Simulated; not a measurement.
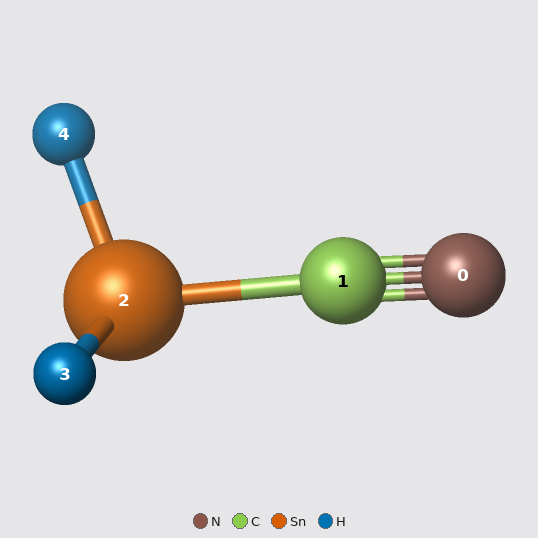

The picture shows the input geometry. Atoms are numbered from 0, in the order of the input.

Input:

```yaml
crystal:
  periodic: [false, false, false]
  atoms:
    - {symbol: N, position_ang: [0.833754, -1.535681, 1.665645]}
    - {symbol: C, position_ang: [0.506019, -0.851546, 0.795963]}
    - {symbol: Sn, position_ang: [0.009632, 0.331063, -0.886257]}
    - {symbol: H, position_ang: [-1.648459, 0.038190, -1.184027]}
    - {symbol: H, position_ang: [0.348953, 1.944374, -0.432625]}
basis:
  gaussian: {orbitals: def2-SVP}
magnetization: {spin_polarized: true, initial_magnetization: 1}
hamiltonian: {xc: {name: r2SCAN}}
md: {timestep: 0.5 fs, n_steps: 50, ensemble: nve, temperature: 700, initial_velocities: maxwell_boltzmann, seed: 983}
```

Command:

```sh
dft run in.yaml --threads 2 --pin off --events-out ev --progress --plain --max-ram 32768MiB --backend cpu
```

Output (its end):

```
mean field -8387.37084964 eV, -308.2301935600 hartree, gradient 1.7e-5 eV, S^2 0.753355; 1 other end points of the search recorded, 0 dependent functions left out
the calculation of the forces begins
reference -8387.37086109 eV, -308.2301939807 hartree; 19, 18 occupied and 45, 46 virtual orbitals, 737 factors
md step    50: t =    25.00 fs  T =   401.3 K  F+E_penalty+E_count = -8387.37084964 eV  E_kin = 0.155610 eV  conserved = -8387.21523923 eV  (38 SCF iters)
Total energy: -8387.37086109 eV, -308.2301939807 hartree
Atom 0 at     0.964169    -1.500573     1.635868 Å, force     0.018056    -0.405609     0.507652 eV/Å
Atom 1 at     0.282588    -0.931058     0.881557 Å, force     0.213032     0.850927    -1.025023 eV/Å
Atom 2 at     0.016469     0.334161    -0.891281 Å, force    -0.202275    -0.352217     0.652328 eV/Å
Atom 3 at    -1.653687     0.130315    -1.247430 Å, force    -0.025227     0.053453    -0.133371 eV/Å
Atom 4 at     0.399130     1.946968    -0.383724 Å, force    -0.003587    -0.146555    -0.001586 eV/Å
Dipole moment:    -0.196794     0.498120    -0.735614 e Å
```

Self-consistency was reached.

The run behind this (5 atoms in its input) needed 2.9 min of wall time on 2 threads (processor not recorded). The program was a development build.
